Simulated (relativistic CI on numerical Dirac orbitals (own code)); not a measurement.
## Run report: Fr⁸¹⁺, relativistic CI calculation

- system: Fr⁸¹⁺.
- method: Dirac-Coulomb-Breit CI, KLI orbitals optimised for each configuration, model QED (radiative potential, 1s self-energy scaled to tabulated hydrogen-like ionisation energies), P86 correlation energy added to each configuration (relativistic CI on numerical Dirac orbitals, in-house)

**Input file**
```
atom Fr  Z=87  charge=81  electrons=6
nucleus A=223  rms_radius_fm=5.6951
hamiltonian dirac-coulomb  breit=on  qed=on  c_scale=1
orbitals kli  potential=per-configuration
slater_scale 1
correlation p86
mixing on
configurations
  [He] 2s2 2p2
  [He] 2s 2p3
  [He] 2p4
  [He] 2s2 2p 3s
  [He] 2p3 3s
  [He] 2s2 2p 3p
  [He] 2p3 3p
  [He] 2s2 2p 3d
  [He] 2p3 3d
  [He] 2s 2p2 3s
  [He] 2s 2p2 3p
  [He] 2s 2p2 3d
  [He] 2s2 2p 4s
  [He] 2s2 2p 4p
  [He] 2s2 2p 4d
  [He] 2s2 2p 4f
  [He] 2s2 3s2
  [He] 2s2 3s 3p
  [He] 2s2 3s 3d
  [He] 2s2 2p 5s
  [He] 2s2 3p2
  [He] 2s 2p2 4s
  [He] 2s2 2p 5p
  [He] 2s2 2p 5d
  [He] 2s2 2p 5f
  [He] 2s2 2p 5g
  [He] 2s 2p2 4p
  [He] 2s2 3p 3d
  [He] 2s 2p2 4d
  [He] 2s 2p2 4f
  [He] 2s 2p 3s2
  [He] 2s2 3d2
  [He] 2s 2p 3s 3p
  [He] 2s 2p 3s 3d
  [He] 2s 2p 3p2
  [He] 2s 2p 3p 3d
end
```

Hardware: 1 CPU thread, shared host.

The program writes its results to a structured record and prints no log; tables and figures of this report are taken from that record.

**The lowest 20 levels**

```csv
Configuration,Level,E (keV),LS purity (%),Landé g,Lifetime (s; – stable or not computed)
2s² 2p²,[(2p₁/₂)²] J = 0,0,68,–,–
2s² 2p²,³P₁,3.037,100,1.455,6.1×10⁻¹²
2s² 2p²,[2p₁/₂ 2p₃/₂] J = 2,3.054,66,1.114,5.6×10⁻¹⁰
2s 2p³,[2s 2p₃/₂] J = 2,3.438,49,1.461,1.9×10⁻¹¹
2s 2p³,[2s 2p₃/₂] J = 1,3.549,32,1.109,1.5×10⁻¹⁴
2s² 2p²,[(2p₃/₂)²] J = 2,6.132,65,1.279,1.6×10⁻¹²
2s² 2p²,[(2p₃/₂)²] J = 0,6.212,67,–,1.5×10⁻¹²
2s 2p³,[2s 2p₁/₂ (2p₃/₂)²] J = 2,6.442,51,1.533,6.2×10⁻¹⁴
2s 2p³,³D°₃,6.489,100,1.275,6.6×10⁻¹⁴
2s 2p³,³P°₀,6.576,100,–,2.0×10⁻¹⁴
2s 2p³,[2s 2p₁/₂ (2p₃/₂)²] J = 1,6.604,54,1.290,9.9×10⁻¹⁵
2s 2p³,[2s 2p₁/₂ (2p₃/₂)²] J = 2,6.611,74,1.028,1.0×10⁻¹⁴
2s 2p³,[2s 2p₁/₂ (2p₃/₂)²] J = 1,6.617,65,1.265,1.8×10⁻¹⁴
2p⁴,[(2p₃/₂)²] J = 2,7.035,67,1.286,1.0×10⁻¹⁴
2p⁴,[(2p₃/₂)²] J = 0,7.118,65,–,9.7×10⁻¹⁵
2s 2p³,[2s (2p₃/₂)³] J = 2,9.612,51,1.428,2.0×10⁻¹⁴
2s 2p³,[2s (2p₃/₂)³] J = 1,9.722,35,1.133,8.3×10⁻¹⁵
2p⁴,³P₁,10.10,100,1.455,6.7×10⁻¹⁵
2p⁴,[2p₁/₂ (2p₃/₂)³] J = 2,10.12,67,1.106,6.8×10⁻¹⁵
2p⁴,[(2p₃/₂)⁴] J = 0,13.23,66,–,5.0×10⁻¹⁵
```

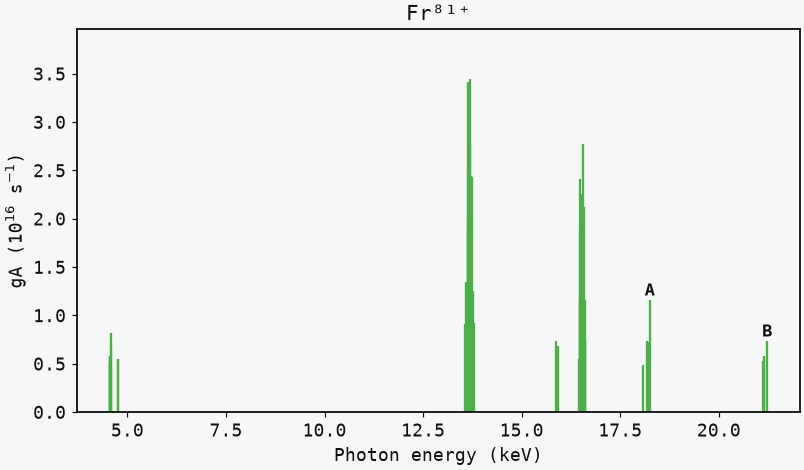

The stronger electric dipole lines (weighted rates gA) for Fr LXXXII (Fr⁸¹⁺). A: 2s² 2p 4d [2p₃/₂ 4d₅/₂] J = 3 → 2s² 2p² [(2p₃/₂)²] J = 2, 18.25 keV, gA = 1.2×10¹⁶ s⁻¹; B: 2s² 2p 4d [2p₃/₂ 4d₃/₂] J = 3 → 2s² 2p² [2p₁/₂ 2p₃/₂] J = 2, 21.23 keV, gA = 7.3×10¹⁵ s⁻¹. The strongest lettered line, A, lies in the X-ray region.

**Summary**

- outcome: converged
- lowest level: 2s² 2p² [(2p₁/₂)²] J = 0
- first excited level: 2s² 2p² ³P₁, 24,493,610 cm⁻¹
- ionisation energy: 27061.852 eV
- levels computed: 791
- SCF iterations: 218
- wall time: 6.2 s

**Notes**

To bear in mind: only a limited list of configurations is included, so lower levels can be missing; only lines among the lowest 400 of 791 levels are drawn.
